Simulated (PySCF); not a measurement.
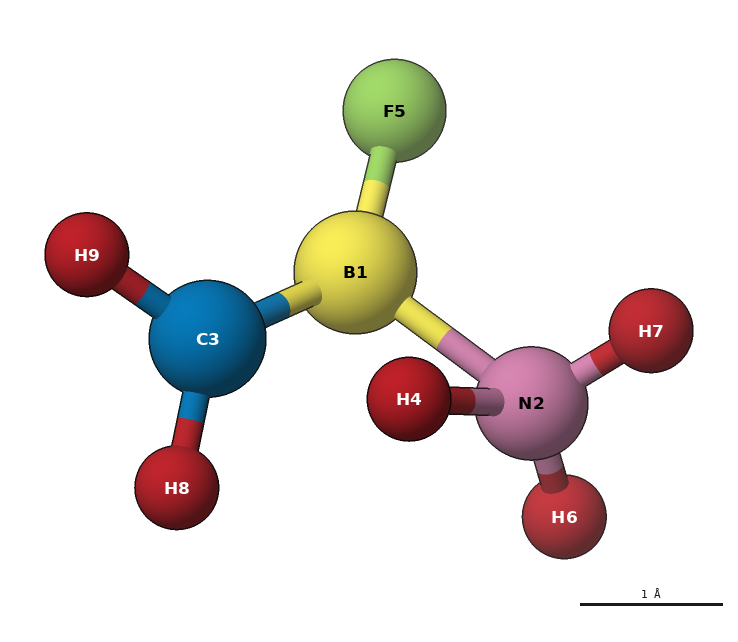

The picture comes from a calculation with PySCF.

Orthographic view with a scale bar. Geometry: start.

Reconstruct the coordinates (Å) as seen: x to the right, y up, z towards the viewer, origin at the mean of the atomic positions.

```xyz
9
CH5BFN
B   -0.14   0.52  -0.50
N    1.10  -0.41  -0.15
C   -1.18   0.05   0.41
H    0.24  -0.37   0.80
F    0.14   1.66  -1.14
H    1.33  -1.21  -0.73
H    1.95   0.11   0.05
H   -1.40  -1.00   0.55
H   -2.04   0.64   0.71
```

Run time: the PBE0-D4/def2-SVP run behind this (9 atoms in its input) took 65 s of wall time on 4 threads of virtual AMD Turin. The host was shared with other jobs.
